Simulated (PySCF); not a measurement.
# C$_{3}$H$_{9}$NOSi$_{2}$: what the fields show

The calculation's input:

```
{"job": {"kind": "nmr", "xc": "PBE0", "basis": "pcSseg-1"}, "charge": 0, "multiplicity": 1}
O     -0.651653    -2.165126     1.105343
Si    -0.337440    -0.784511     0.289280
N      1.380856    -0.773901     0.219683
Si     2.443222     0.503542    -0.264024
C     -1.363192    -0.305625    -1.228457
C     -1.862089     0.787993    -0.650620
C     -1.266853     0.842376     0.731159
H     -1.557810    -2.421568     1.251761
H      1.806404    -1.601525     0.602817
H      3.594942    -0.130412    -0.910340
H      1.696723     1.359163    -1.182195
H      2.891452     1.279431     0.901068
H     -1.561117    -0.649130    -2.231684
H     -2.550495     1.515862    -1.052917
H     -0.653946     1.728991     0.885385
H     -2.016603     0.823383     1.522332
```

Run with:

```sh
OMP_NUM_THREADS=1 python probes_run.py task.json out
```

Geometry: GFN2-xTB.

Method: PBE0/pcSseg-1, SCF density, gas phase, non-relativistic in PySCF.

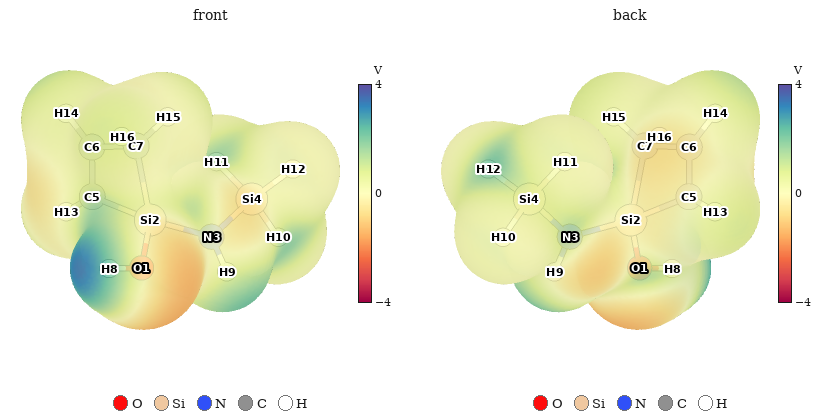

Figure 1. The molecular electrostatic potential painted on the density surface at 0.004 e/bohr³, seen from the front and from behind; red is negative and blue positive.

**Where is the surface potential most negative and most positive?**

The most negative region (about −1.4 V) lies over O1, the most positive (about +3.2 V) over H8. O1 is a likely acceptor of a hydrogen bond.

**What dipole moment does the calculation give?**

Its dipole moment is 0.99 D.

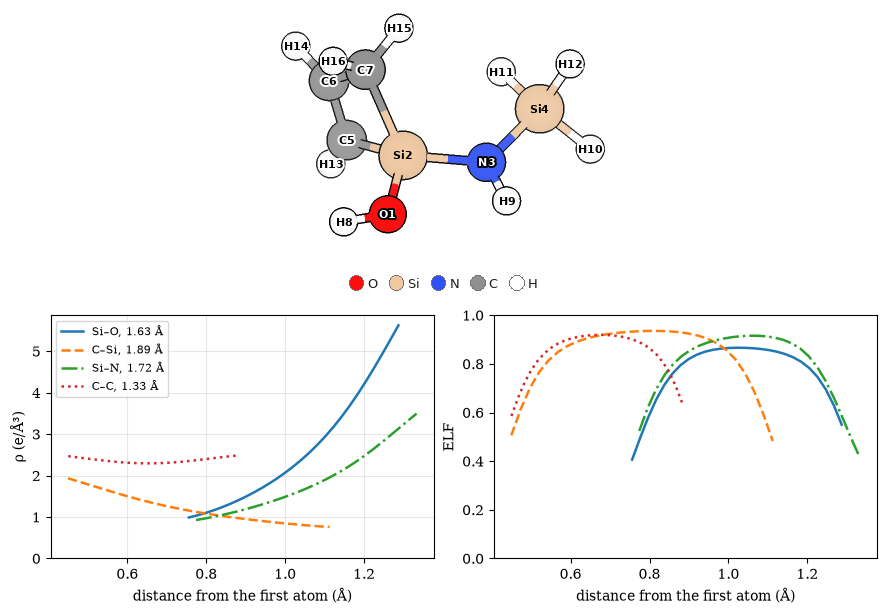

Figure 2. Total electron density and ELF along straight lines between neighbouring atoms. The curves leave out the atomic cores. The structure is drawn too.

**What kind of bonding do the profiles show?**

Si–O (1.63 Å): ρ is about 1.2 e/Å³ halfway; the ELF peaks at about 0.85 between the atoms; a shared but strongly polarised pair.
C–Si (1.89 Å): the density is about 0.9 e/Å³ at the midpoint; the ELF peaks at about 0.95 between the atoms: a covalent bond.
Si–N (1.72 Å): ρ is about 1.1 e/Å³ halfway; the ELF peaks at about 0.90 between the atoms (a shared but strongly polarised pair).
C–C (1.33 Å): ρ at the midpoint is about 2.3 e/Å³; the ELF peaks at about 0.90 between the atoms (a short, multiple covalent bond).

Time and hardware: the PBE0/pcSseg-1 NMR shielding run behind this (16 atoms in its input) took 50 s (wall time) on one thread of Arm Neoverse N1, with a peak memory of 0.82 GiB. The host was shared with other jobs, which can slow a run.
